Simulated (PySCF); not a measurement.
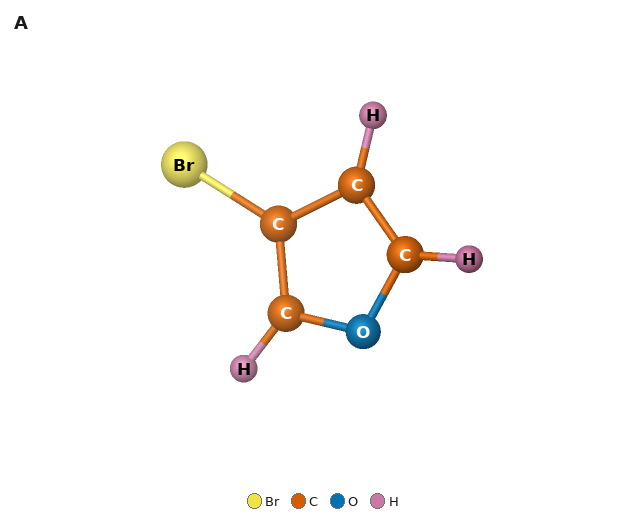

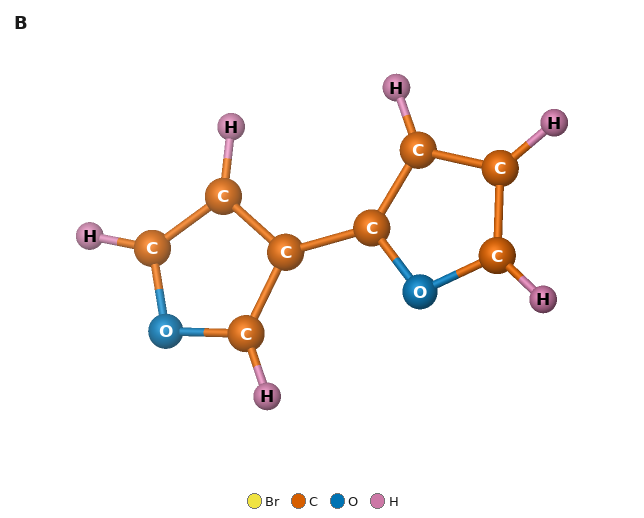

Two related species, optimised with PBE0-D3(BJ)/def2-SVP; properties computed with PySCF 2.14.0. Both: charge 0, singlet.

Question. Identify both.

Answer. A is C4H3BrO (Brc1ccoc1), B is C8H6O2 (c1coc(-c2ccoc2)c1).

Compare them. With CAM-B3LYP/def2-SVPD: dipole moment (D), HOMO–LUMO gap (eV), HOMO energy (Kohn–Sham orbital) (eV), lowest vertical singlet excitation (eV), mean static polarisability (bohr³).

| quantity | A | B |
| --- | --- | --- |
| dipole moment (D) | 1.09 | 1.10 |
| HOMO–LUMO gap (eV) | 9.01 | 7.67 |
| HOMO energy (Kohn–Sham orbital) (eV) | −8.15 | −7.20 |
| lowest vertical singlet excitation (eV) | 5.67 | 5.08 |
| mean static polarisability (bohr³) | 67.7 | 97.8 |

Each is one conformer, and no frequency run is at hand to confirm it as a minimum.

Wall-clock times with 9 to 16 atoms in the input: PBE0-D3(BJ)/def2-SVP geometry optimisation (2 runs), 76 to 86 s each; TDDFT CAM-B3LYP/def2-SVPD (2 runs), 60 s to 1.7 min each. They ran on one thread (processor not recorded). The times give a sense of scale, and aren't a controlled comparison.
